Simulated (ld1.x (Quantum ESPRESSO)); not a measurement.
# Pseudopotential generation for holmium: PAW, PBEsol

Aim: build the potential from the settings below, then test how well it stands in for the atom: other configurations, scattering, ghost states and the plane-wave cutoff that it needs.

Method: ld1.x (Quantum ESPRESSO) 7.5, PBEsol, scalar-relativistic.

## Step 1: The design

The settings as typed:

```json
{"element": "holmium (Ho, Z = 67)", "type": "PAW", "frozen core": "[Kr] 4d10", "valence charge": "21", "reference configuration": "4f11 5s2 5p6 5d0 6s2 6p0", "partial waves": "5s (bound): rcut 1.85, rcutus 2.15 bohr; 6s (bound): rcut 1.85, rcutus 2.15 bohr; 5p (bound): rcut 2.00, rcutus 2.10 bohr; 6p (bound, empty): rcut 2.00, rcutus 2.10 bohr; 5d (bound, empty): rcut 2.80, rcutus 2.95 bohr; 5d channel at 2.95 Ry: rcut 2.80, rcutus 2.95 bohr; 4f (bound): rcut 1.20, rcutus 1.40 bohr; 4f channel at 0.3 Ry: rcut 1.20, rcutus 1.40 bohr", "local potential": "all-electron potential smoothed inside 1.20 bohr (lloc = -1)", "core correction": "Bessel-smoothed model core, default radius (core density twice the valence density)", "augmentation charge": "PSQ, inside the norm-conserving radii"}
```

The nodes and maxima of the atom's own shells, from an earlier all-electron run, set the scale for the radii.

All-electron outer shells of the reference configuration (PBEsol, scalar-relativistic, ld1.x):

| shell | level (eV) | outermost node (bohr) | outermost maximum (bohr) |
| --- | --- | --- | --- |
| 4p | -302.67 | 0.27 | 0.51 |
| 4d | -159.03 | 0.25 | 0.53 |
| 5s | -50.42 | 0.61 | 1.13 |
| 5p | -25.90 | 0.66 | 1.29 |
| 6s | -3.81 | 1.54 | 3.43 |
| 4f | -3.19 | – | 0.53 |
| 6p | -1.13 | 1.90 | 4.75 |
| 5d | -1.06 | 0.75 | 2.11 |

## Step 2: The generation run

Ho.in

```
 &input
   title='Ho', zed=67., rel=1, dft='PBESOL', iswitch=3,
   config='[Xe] 4f11 5d0 6s2 6p0',
   nld=4, rlderiv=3.20, eminld=-6.0, emaxld=5.0, deld=0.02
 /
 &inputp
   pseudotype=3, lpaw=.true., tm=.true., lloc=-1, rcloc=1.20,
   nlcc=.true., new_core_ps=.true.,
   which_augfun='PSQ', rmatch_augfun_nc=.true.,
   file_pseudopw='Ho.UPF', file_wfcaegen='ae.wfc', file_wfcncgen='nc.wfc', file_beta='beta', file_chi='chi', file_wfcusgen='us.wfc'
 /
8
5S  1  0   2.00   0.00  1.85  2.15  0.0
6S  2  0   2.00   0.00  1.85  2.15  0.0
5P  2  1   6.00   0.00  2.00  2.10  0.0
6P  3  1   0.00   0.00  2.00  2.10  0.0
5D  3  2   0.00   0.00  2.80  2.95  0.0
5D  3  2   0.00   2.95  2.80  2.95  0.0
4F  4  3  11.00   0.00  1.20  1.40  0.0
4F  4  3   0.00   0.30  1.20  1.40  0.0
 &test
   configts(1)='4f11 5s2 5p6 5d0 6s2 6p0'
 /
```

Run with:

```bash
$ ld1.x < Ho.in > Ho.out
```

Output in Ho.out (without the banner and most projector matrices):

```text
     Program LD1 v.7.5
     --------------------------- All-electron run ----------------------------

     Ho
     scalar relativistic calculation

     atomic number is 67.00
     dft =PBESOL   lsd =0 sic =0 latt =0  beta=0.20 tr2=1.0E-14
     Exchange-correlation= PBESOL
                           (   1   4  10   8   0   0   0)
     mesh =1265 r(mesh) =  99.01857 a.u. xmin = -7.00 dx = 0.01250
     1 Ry =  13.60569312 eV, c = 137.03599908

     n l     nl                  e(Ry)          e(Ha)          e(eV)
     1 0     1S 1( 2.00)     -4077.6071     -2038.8036    -55478.6712
     2 0     2S 1( 2.00)      -682.0641      -341.0320     -9279.9548
     2 1     2P 1( 6.00)      -604.2869      -302.1434     -8221.7421
     3 0     3S 1( 2.00)      -152.3181       -76.1590     -2072.3932
     3 1     3P 1( 6.00)      -128.5556       -64.2778     -1749.0882
     4 0     4S 1( 2.00)       -30.0656       -15.0328      -409.0635
     4 1     4P 1( 6.00)       -22.2458       -11.1229      -302.6697
     3 2     3D 1(10.00)       -98.4044       -49.2022     -1338.8605
     5 0     5S 1( 2.00)        -3.7056        -1.8528       -50.4178
     5 1     5P 1( 6.00)        -1.9033        -0.9517       -25.8962
     4 2     4D 1(10.00)       -11.6885        -5.8443      -159.0303
     4 3     4F 1(11.00)        -0.2342        -0.1171        -3.1868
     5 2     5D 1( 0.00)        -0.0778        -0.0389        -1.0587
     6 0     6S 1( 2.00)        -0.2797        -0.1399        -3.8059
     6 1     6P 1( 0.00)        -0.0828        -0.0414        -1.1269

     final scf error:  9.6E-15 reached in  30 iterations

     Etot =  -25224.498643 Ry,  -12612.249321 Ha, -343196.787715 eV

     Ekin =   27281.050654 Ry,   13640.525327 Ha,  371177.603276 eV
     Encl =  -61828.697018 Ry,  -30914.348509 Ha, -841222.277822 eV
     Eh   =    9855.420429 Ry,    4927.710215 Ha,  134089.825957 eV
     Exc  =    -532.272708 Ry,    -266.136354 Ha,   -7241.939126 eV

     normalization and overlap integrals

     s(1S/1S) =  1.000000  <r> =   0.0207  <r2> =    0.0006  r(max) =   0.0132
     s(2S/2S) =  1.000000  <r> =   0.0881  <r2> =    0.0092  r(max) =   0.0749
     s(2P/2P) =  1.000000  <r> =   0.0781  <r2> =    0.0074  r(max) =   0.0605
     s(3S/3S) =  1.000000  <r> =   0.2299  <r2> =    0.0604  r(max) =   0.2113
     s(3P/3P) =  1.000000  <r> =   0.2289  <r2> =    0.0607  r(max) =   0.2086
     s(4S/4S) =  1.000000  <r> =   0.5189  <r2> =    0.3040  r(max) =   0.4821
     s(4P/4P) =  1.000000  <r> =   0.5503  <r2> =    0.3446  r(max) =   0.5068
     s(3D/3D) =  1.000000  <r> =   0.2079  <r2> =    0.0507  r(max) =   0.1687
     s(5S/5S) =  1.000000  <r> =   1.2765  <r2> =    1.8369  r(max) =   1.1278
     s(5P/5P) =  1.000000  <r> =   1.5214  <r2> =    2.6431  r(max) =   1.2941
     s(4D/4D) =  1.000000  <r> =   0.5966  <r2> =    0.4134  r(max) =   0.5261
     s(4F/4F) =  1.000001  <r> =   0.8560  <r2> =    1.0308  r(max) =   0.5261
     s(5D/5D) =  1.000000  <r> =   3.5465  <r2> =   16.4025  r(max) =   2.1071
     s(6S/6S) =  1.000000  <r> =   4.0473  <r2> =   18.6789  r(max) =   3.4308
     s(6P/6P) =  1.000000  <r> =   5.8534  <r2> =   39.7455  r(max) =   4.7484

     ------------------------ End of All-electron run ------------------------

     --------------------- Generating PAW atomic setup --------------------

      Generating local potential from pseudized AE potential:
      Matching radius rcloc =   1.2000

      Local pseudo, rcloc= 1.186 Estimated cut-off energy=    17.71 Ry

      Computing core charge for nlcc:

       r > 0.71 : true rho core
      Core charge pseudized with two Bessel functions
      Integrated core pseudo-charge :  27.24
      Wfc-us  5S rcutus= 2.160  Estimated cut-off energy=    11.94 Ry
      Wfc-us  6S rcutus= 2.160  Estimated cut-off energy=    24.20 Ry
      Wfc-us  5P rcutus= 2.107  Estimated cut-off energy=    18.73 Ry
      Wfc-us  6P rcutus= 2.107  Estimated cut-off energy=    32.10 Ry
      Wfc-us  5D rcutus= 2.916  Estimated cut-off energy=    13.25 Ry
      Wfc-us  5D rcutus= 2.916  Estimated cut-off energy=    12.99 Ry
      Wfc-us  4F rcutus= 1.412  Estimated cut-off energy=    79.81 Ry
      Wfc-us  4F rcutus= 1.412  Estimated cut-off energy=    91.72 Ry

     Required augmentation: PSQ   radius:    2.950000

     Q pseudized with Bessel functions
     Expected ecutrho=     406.7192 due to l1=  3   l2=  3

     Estimated PAW energy = -821.432894 Ryd

     The PAW screened D coefficients
    12.88323     7.48449     0.00000     0.00000     0.00000     0.00000
     0.00000     0.00000
     7.48449     4.02283     0.00000     0.00000     0.00000     0.00000
     0.00000     0.00000
     0.00000     0.00000     2.97403     0.98048     0.00000     0.00000
     0.00000     0.00000
     0.00000     0.00000     0.98048     0.29077     0.00000     0.00000
     0.00000     0.00000
     0.00000     0.00000     0.00000     0.00000     0.05478     0.09345
     0.00000     0.00000
     0.00000     0.00000     0.00000     0.00000     0.09345     0.45655
     0.00000     0.00000
     0.00000     0.00000     0.00000     0.00000     0.00000     0.00000
    -1.62867    -0.79326
     0.00000     0.00000     0.00000     0.00000     0.00000     0.00000
    -0.79326    -0.37756

     The PAW descreened D coefficients (US)
     4.72816    -3.82227     0.00000     0.00000     0.00000     0.00000
     0.00000     0.00000
    -3.82227    -0.29170     0.00000     0.00000     0.00000     0.00000
     0.00000     0.00000
     0.00000     0.00000     2.23733    -0.07683     0.00000     0.00000
     0.00000     0.00000
     0.00000     0.00000    -0.07683    -0.18773     0.00000     0.00000
     0.00000     0.00000
     0.00000     0.00000     0.00000     0.00000     1.67238     1.33512
     0.00000     0.00000
     0.00000     0.00000     0.00000     0.00000     1.33512     3.56631
     0.00000     0.00000
     0.00000     0.00000     0.00000     0.00000     0.00000     0.00000
    14.94758     8.77883
     0.00000     0.00000     0.00000     0.00000     0.00000     0.00000
     8.77883     5.12091

     ------------------- End of pseudopotential generation -------------------

     [... the all-electron block is printed once more ...]


     Computing logarithmic derivative in   3.20296
     Computing logarithmic derivative in   3.20296
     Computing the partial wave expansion
     R is outside the sphere for l=    0 j= 0.00
     R is outside the sphere for l=    0 j= 0.00
     R is outside the sphere for l=    1 j= 0.00
     R is outside the sphere for l=    1 j= 0.00
     R is outside the sphere for l=    2 j= 0.00
     R is outside the sphere for l=    2 j= 0.00
     R is outside the sphere for l=    3 j= 0.00
     R is outside the sphere for l=    3 j= 0.00

     ---------------------- Testing the pseudopotential ----------------------

     Ho
     scalar relativistic calculation

     atomic number is 67.00   valence charge is 21.00
     dft = SLA  PW   PSX  PSC   lsd =0 sic =0 latt =0  beta=0.20 tr2=1.0E-14
     mesh =1265 r(mesh) =  99.01857 xmin = -7.00 dx = 0.01250

     n l     nl             e AE (Ry)        e PS (Ry)    De AE-PS (Ry)
     4 3     4F   1(11.00)       -0.23422       -0.23440        0.00017
     1 0     5S   1( 2.00)       -3.70564       -3.70579        0.00015
     2 1     5P   1( 6.00)       -1.90334       -1.90348        0.00014
     3 2     5D   1( 0.00)       -0.07781       -0.07788        0.00007
     2 0     6S   1( 2.00)       -0.27972       -0.27978        0.00005
     3 1     6P   1( 0.00)       -0.08283       -0.08286        0.00004

     eps = 5.0E-16  iter = 11

     Etot =  -25224.498643 Ry,  -12612.249321 Ha, -343196.787715 eV
     Etotps =  -821.432904 Ry,    -410.716452 Ha,  -11176.164015 eV

     Ekin =     637.122670 Ry,     318.561335 Ha,    8668.495535 eV
     Encl =   -1252.760817 Ry,    -626.380409 Ha,  -17044.679237 eV
     Ehrt =     326.477752 Ry,     163.238876 Ha,    4441.956111 eV
     Ecxc =    -532.272510 Ry,    -266.136255 Ha,   -7241.936424 eV
     (Ecc =    -108.956509 Ry,     -54.478255 Ha,   -1482.428832 eV)

     ---------------------- End of pseudopotential test ----------------------
```

Run time: 3.2 s. Hardware: 1 thread of Neoverse-V1, shared host. This counts the later configuration tests of the new file too.

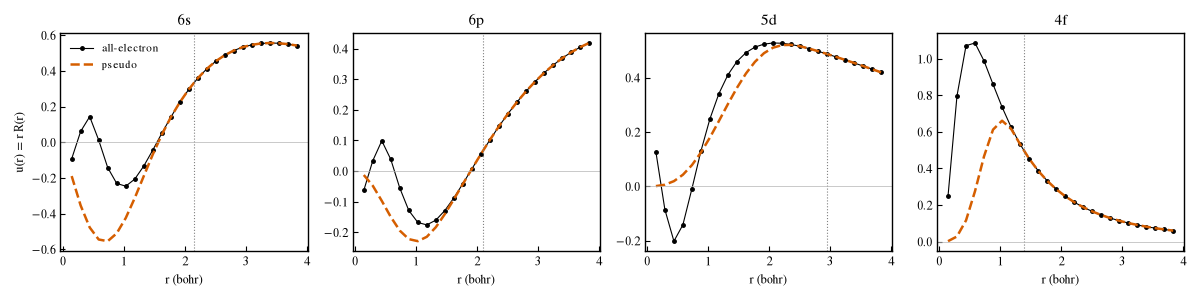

Bound waves of the atom and their pseudo partners (6s, 6p, 5d, 4f), with the matching radii dotted. The curves join 26 sampled radii, too few to resolve the innermost nodes.

## Step 3: Testing the new file in other configurations

Ho.test.in

```
 &input
   title='Ho', zed=67., rel=1, dft='PBESOL', iswitch=2,
   config='[Xe] 4f11 5d0 6s2 6p0'
 /
 &test
   file_pseudo='Ho.UPF', nconf=8,
   configts(1)='4f11 5s2 5p6 5d0 6s2 6p0',
   configts(2)='4f11 5s2 5p6 5d0 6s1 6p0',
   configts(3)='4f11 5s2 5p6 5d0 6s0 6p0',
   configts(4)='4f10 5s2 5p6 5d0 6s0 6p0',
   configts(5)='4f11 5s1 5p6 5d0 6s2 6p0',
   configts(6)='4f12 5s2 5p6 5d0 6s0 6p0',
   configts(7)='4f10 5s2 5p6 5d1 6s1 6p0',
   configts(8)='4f11 5s2 5p6 5d0 6s0 6p2'
 /
```

Run with:

```bash
$ ld1.x < Ho.test.in > Ho.test.out
```

Ho.test.out, the pseudopotential blocks, each with the warnings that came before it:

```text
     ---------------------- Testing the pseudopotential ----------------------

     Ho
     scalar relativistic calculation

     atomic number is 67.00   valence charge is 21.00
     dft =SLA  PW   PSX  PSC   lsd =0 sic =0 latt =0  beta=0.20 tr2=1.0E-14
     mesh =1265 r(mesh) =  99.01857 xmin = -7.00 dx = 0.01250

     n l     nl             e AE (Ry)        e PS (Ry)    De AE-PS (Ry)
     4 3     4F   1(11.00)       -0.23422       -0.23440        0.00017
     1 0     5S   1( 2.00)       -3.70564       -3.70579        0.00015
     2 1     5P   1( 6.00)       -1.90334       -1.90348        0.00014
     3 2     5D   1( 0.00)       -0.07781       -0.07788        0.00007
     2 0     6S   1( 2.00)       -0.27972       -0.27978        0.00005
     3 1     6P   1( 0.00)       -0.08283       -0.08286        0.00004

     eps = 4.9E-16  iter = 11

     Etot =  -25224.498643 Ry,  -12612.249321 Ha, -343196.787714 eV
     Etotps =  -821.432904 Ry,    -410.716452 Ha,  -11176.164015 eV

     Ekin =     637.122670 Ry,     318.561335 Ha,    8668.495535 eV
     Encl =   -1252.760817 Ry,    -626.380409 Ha,  -17044.679236 eV
     Ehrt =     326.477752 Ry,     163.238876 Ha,    4441.956111 eV
     Ecxc =    -532.272510 Ry,    -266.136255 Ha,   -7241.936424 eV
     (Ecc =    -108.956509 Ry,     -54.478255 Ha,   -1482.428832 eV)

     ---------------------- End of pseudopotential test ----------------------

     ---------------------- Testing the pseudopotential ----------------------

     Ho
     [...]
     n l     nl             e AE (Ry)        e PS (Ry)    De AE-PS (Ry)
     4 3     4F   1(11.00)       -0.71335       -0.71289       -0.00046
     1 0     5S   1( 2.00)       -4.19017       -4.19074        0.00057
     2 1     5P   1( 6.00)       -2.38671       -2.38728        0.00057
     3 2     5D   1( 0.00)       -0.49837       -0.49884        0.00048
     2 0     6S   1( 1.00)       -0.65706       -0.65714        0.00008
     3 1     6P   1( 0.00)       -0.39781       -0.39792        0.00011

     eps = 6.4E-15  iter = 14

     Etot =  -25224.033918 Ry,  -12612.016959 Ha, -343190.464806 eV
     Etotps =  -820.967944 Ry,    -410.483972 Ha,  -11169.837912 eV
     dEtot_ae =       0.464725 Ry
     dEtot_ps =       0.464960 Ry,   Delta E=      -0.000235 Ry

     [...]
     ---------------------- End of pseudopotential test ----------------------

     ---------------------- Testing the pseudopotential ----------------------

     Ho
     [...]
     n l     nl             e AE (Ry)        e PS (Ry)    De AE-PS (Ry)
     4 3     4F   1(11.00)       -1.27202       -1.27070       -0.00132
     1 0     5S   1( 2.00)       -4.75600       -4.75657        0.00057
     2 1     5P   1( 6.00)       -2.94826       -2.94883        0.00058
     3 2     5D   1( 0.00)       -0.98869       -0.98966        0.00097
     2 0     6S   1( 0.00)       -1.06666       -1.06657       -0.00009
     3 1     6P   1( 0.00)       -0.73905       -0.73929        0.00024

     eps = 3.1E-15  iter = 13

     Etot =  -25223.174249 Ry,  -12611.587125 Ha, -343178.768425 eV
     Etotps =  -820.107909 Ry,    -410.053955 Ha,  -11158.136541 eV
     dEtot_ae =       1.324393 Ry
     dEtot_ps =       1.324995 Ry,   Delta E=      -0.000602 Ry

     [...]
     ---------------------- End of pseudopotential test ----------------------

     Warning: n=4, l=3 expected 0 nodes, found 1
     ---------------------- Testing the pseudopotential ----------------------

     Ho
     [...]
     n l     nl             e AE (Ry)        e PS (Ry)    De AE-PS (Ry)
     4 3     4F   1(10.00)       -2.58273       -2.59993        0.01720  !
     1 0     5S   1( 2.00)       -5.89423       -5.88771       -0.00652  !
     2 1     5P   1( 6.00)       -4.00925       -4.00764       -0.00162
     3 2     5D   1( 0.00)       -1.82868       -1.82401       -0.00467
     2 0     6S   1( 0.00)       -1.70456       -1.70413       -0.00043
     3 1     6P   1( 0.00)       -1.27998       -1.27907       -0.00090

     eps = 4.3E-15  iter = 26

     Etot =  -25221.263076 Ry,  -12610.631538 Ha, -343152.765586 eV
     Etotps =  -818.192458 Ry,    -409.096229 Ha,  -11132.075500 eV
     dEtot_ae =       3.235567 Ry
     dEtot_ps =       3.240446 Ry,   Delta E=      -0.004879 Ry

     [...]
     ---------------------- End of pseudopotential test ----------------------

     ---------------------- Testing the pseudopotential ----------------------

     Ho
     [...]
     n l     nl             e AE (Ry)        e PS (Ry)    De AE-PS (Ry)
     4 3     4F   1(11.00)       -1.15781       -1.15488       -0.00293
     1 0     5S   1( 1.00)       -4.60934       -4.61550        0.00616  !
     2 1     5P   1( 6.00)       -2.75877       -2.76477        0.00600  !
     3 2     5D   1( 0.00)       -0.71409       -0.71839        0.00430
     2 0     6S   1( 2.00)       -0.78001       -0.78026        0.00025
     3 1     6P   1( 0.00)       -0.47409       -0.47546        0.00137

     eps = 8.9E-15  iter = 21

     Etot =  -25220.356650 Ry,  -12610.178325 Ha, -343140.433028 eV
     Etotps =  -817.284929 Ry,    -408.642465 Ha,  -11119.727942 eV
     dEtot_ae =       4.141993 Ry
     dEtot_ps =       4.147975 Ry,   Delta E=      -0.005982 Ry

     [...]
     ---------------------- End of pseudopotential test ----------------------

     Warning: n=1, l=0 expected 0 nodes, found 1
     ---------------------- Testing the pseudopotential ----------------------

     Ho
     [...]
     n l     nl             e AE (Ry)        e PS (Ry)    De AE-PS (Ry)
     4 3     4F   1(12.00)       -0.26634       -0.26576       -0.00058
     1 0     5S   1( 2.00)       -3.82892       -3.83719        0.00827  !
     2 1     5P   1( 6.00)       -2.07357       -2.08303        0.00946  !
     3 2     5D   1( 0.00)       -0.33514       -0.34164        0.00650  !
     2 0     6S   1( 0.00)       -0.54230       -0.54492        0.00262
     3 1     6P   1( 0.00)       -0.31873       -0.32241        0.00368

     eps = 1.5E-15  iter = 25

     Etot =  -25223.909842 Ry,  -12611.954921 Ha, -343188.776670 eV
     Etotps =  -820.837903 Ry,    -410.418951 Ha,  -11168.068608 eV
     dEtot_ae =       0.588801 Ry
     dEtot_ps =       0.595001 Ry,   Delta E=      -0.006201 Ry

     [...]
     ---------------------- End of pseudopotential test ----------------------

     ---------------------- Testing the pseudopotential ----------------------

     Ho
     [...]
     n l     nl             e AE (Ry)        e PS (Ry)    De AE-PS (Ry)
     4 3     4F   1(10.00)       -1.17010       -1.19096        0.02085  !
     1 0     5S   1( 2.00)       -4.48152       -4.47106       -0.01046  !
     2 1     5P   1( 6.00)       -2.62254       -2.62074       -0.00180
     3 2     5D   1( 1.00)       -0.60483       -0.60054       -0.00429
     2 0     6S   1( 1.00)       -0.71186       -0.71183       -0.00003
     3 1     6P   1( 0.00)       -0.42841       -0.42827       -0.00014

     eps = 9.4E-15  iter = 24

     Etot =  -25223.646809 Ry,  -12611.823405 Ha, -343185.197930 eV
     Etotps =  -820.571888 Ry,    -410.285944 Ha,  -11164.449291 eV
     dEtot_ae =       0.851833 Ry
     dEtot_ps =       0.861016 Ry,   Delta E=      -0.009183 Ry

     [...]
     ---------------------- End of pseudopotential test ----------------------

     ---------------------- Testing the pseudopotential ----------------------

     Ho
     [...]
     n l     nl             e AE (Ry)        e PS (Ry)    De AE-PS (Ry)
     4 3     4F   1(11.00)       -0.44190       -0.44157       -0.00033
     1 0     5S   1( 2.00)       -3.92152       -3.92173        0.00021
     2 1     5P   1( 6.00)       -2.11642       -2.11658        0.00017
     3 2     5D   1( 0.00)       -0.22350       -0.22368        0.00018
     2 0     6S   1( 0.00)       -0.38829       -0.38829        0.00000
     3 1     6P   1( 2.00)       -0.16917       -0.16917        0.00000

     eps = 7.2E-15  iter = 13

     Etot =  -25224.082857 Ry,  -12612.041429 Ha, -343191.130664 eV
     Etotps =  -821.016934 Ry,    -410.508467 Ha,  -11170.504452 eV
     dEtot_ae =       0.415786 Ry
     dEtot_ps =       0.415970 Ry,   Delta E=      -0.000185 Ry

     [...]
     ---------------------- End of pseudopotential test ----------------------
```

The tests as a table, with energies relative to 4f11 5s2 5p6 5d0 6s2 6p0. A star marks tests that logged a warning.

```csv
valence configuration,charge,ΔE all-electron (eV),error AE − PS (meV)
4f11 5s2 5p6 5d0 6s1 6p0,+1,6.323,-3.2
4f11 5s2 5p6 5d0 6s0 6p0,+2,18.019,-8.2
4f10 5s2 5p6 5d0 6s0 6p0 *,+3,44.022,-66
4f11 5s1 5p6 5d0 6s2 6p0,+1,56.355,-81
4f12 5s2 5p6 5d0 6s0 6p0 *,+1,8.011,-84
4f10 5s2 5p6 5d1 6s1 6p0,+1,11.590,-125
4f11 5s2 5p6 5d0 6s0 6p2,0,5.657,-2.5
```

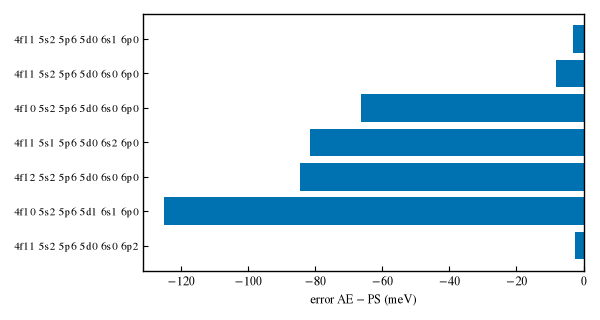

Error of the potential in each test configuration.

## Step 4: Logarithmic derivatives

Taken from the files of the generation run. The phase is arctan(r·u′/u) with u = r·R, unwrapped, with energies in Ry. A pole is an energy at which the radial function vanishes at the test radius. The pseudo phase is shifted by a multiple of π to meet the all-electron one at the reference energy. Levels narrower than the energy grid can be missing from the poles. Left out: s, where the overlap operator is not positive , so their phases aren't trusted. The last column is the largest difference on the grid between −1 and +1 Ry.

| channel | radius (bohr) | reference (Ry) | poles AE | poles PS | window around the reference with phases within 0.05 rad (Ry) | largest difference near zero (rad) |
| --- | --- | --- | --- | --- | --- | --- |
| p | 3.20 | -0.08 | -1.84, 2.71 | -1.84, 2.63 | below 3.7 | 0.004 |
| d | 3.20 | -0.08 | 0.51, 4.81 | 0.50, 4.61 | the whole range | 0.003 |
| f | 3.20 | -0.23 | -0.22, 2.99 | -0.22, 2.99 | the whole range | 0.001 |

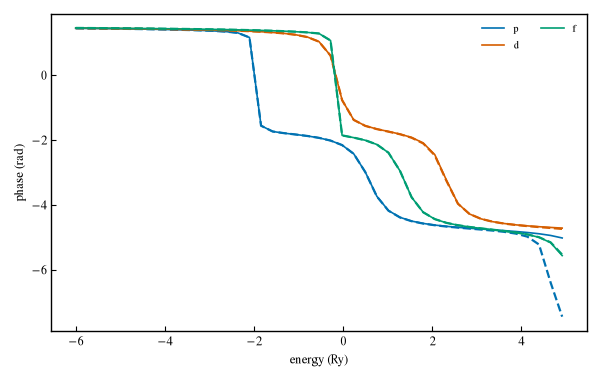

All-electron (solid) and pseudo (dashed) phases against energy.

## Step 5: Plane-wave convergence, by spherical Bessel functions

This step uses the generator's waves and projectors in a separate script. Basis: spherical Bessel functions vanishing at 20 bohr, q² up to the cutoff; potential fixed at the reference.

No cutoffs are read. The overlap operator is not positive in s (lowest eigenvalue -0.002), so the test is not defined there. The ghost test is not conclusive.

## Step 6: Results

| quantity | value |
| --- | --- |
| cutoffs | not determined |
| bound ghosts | not determined |
| largest test error (AE − PS) | -125 meV, for 4f10 5s2 5p6 5d1 6s1 6p0 |
| largest phase difference near zero energy, channels read | 0.004 rad |
| lowest eigenvalue of the overlap (Bessel basis) | -0.002 (s) |
| density cutoff estimated by the generator | 407 Ry |

In words: The overlap operator is not positive definite in s, so a plane-wave run would break down once the basis is large enough. By total energies transferability is poor: the largest error is 125 meV on 11.6 eV, for 4f10 5s2 5p6 5d1 6s1 6p0. No cutoffs are read. Ghosts could not be judged. Near zero energy the phases of the channels with partial waves that could be evaluated agree within 0.004 rad.
